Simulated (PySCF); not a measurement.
```xyz
19

C    -2.5025    0.6142    0.2258
C    -1.3120   -0.2832    0.5379
C    -0.0238    0.2377   -0.1102
N    -0.2237    0.3031   -1.5654
C     1.1734   -0.6298    0.3145
C     2.5171   -0.0978   -0.1738
H    -3.4161    0.1932    0.6387
H    -2.3530    1.6041    0.6506
H    -2.6116    0.7158   -0.8499
H    -1.5096   -1.2918    0.1658
H    -1.1688   -0.3470    1.6187
H     0.1447    1.2672    0.2305
H     0.6697    0.6299   -1.9329
H    -0.2228   -0.6751   -1.8623
H     1.0261   -1.6466   -0.0623
H     1.1889   -0.6823    1.4049
H     3.3269   -0.7121    0.2130
H     2.5813   -0.1119   -1.2607
H     2.6696    0.9242    0.1668
```

Geometry: GFN2-xTB, coordinate held.

All numbers below come from PBE/pcSseg-1, SCF density, gas phase, non-relativistic (PySCF 2.14.0).

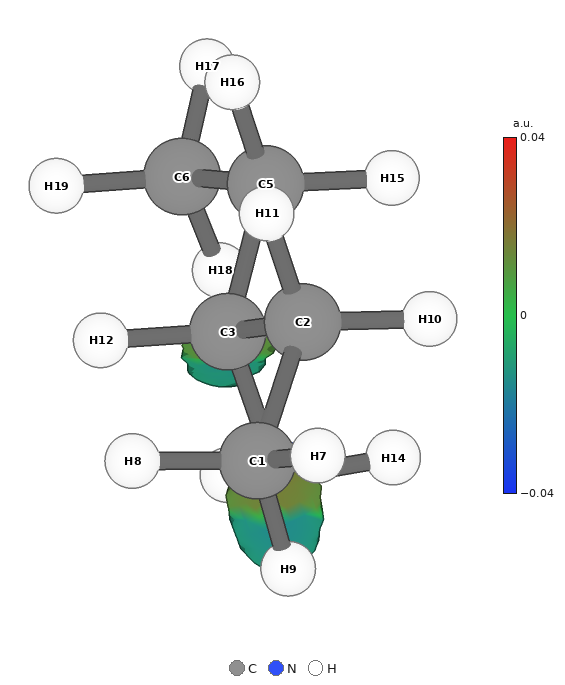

C₅H₁₃N (SMILES CCC(N)CC). Non-covalent interaction (NCI) plot: the surface where the reduced density gradient is 0.5, for densities under 0.05 a.u., coloured by sign(λ₂)ρ; seen at an oblique angle.

### What holds or crowds the atoms apart from the covalent bonds?

- Between H9 and C1 on one side and N4 on the other: a weak contact, attractive (blue-green) on one side and crowded (olive to red) on the other
- Between H18 and C6 on one side and H13 and N4 on the other: a weak contact, attractive (blue-green) on one side and crowded (olive to red) on the other

Time and hardware: the PBE/pcSseg-1 NMR shielding run behind this (19 atoms in its input) needed 29 s on one thread of Arm Neoverse V2, with a peak memory of 0.59 GiB. The host was shared with other jobs, which can slow a run.
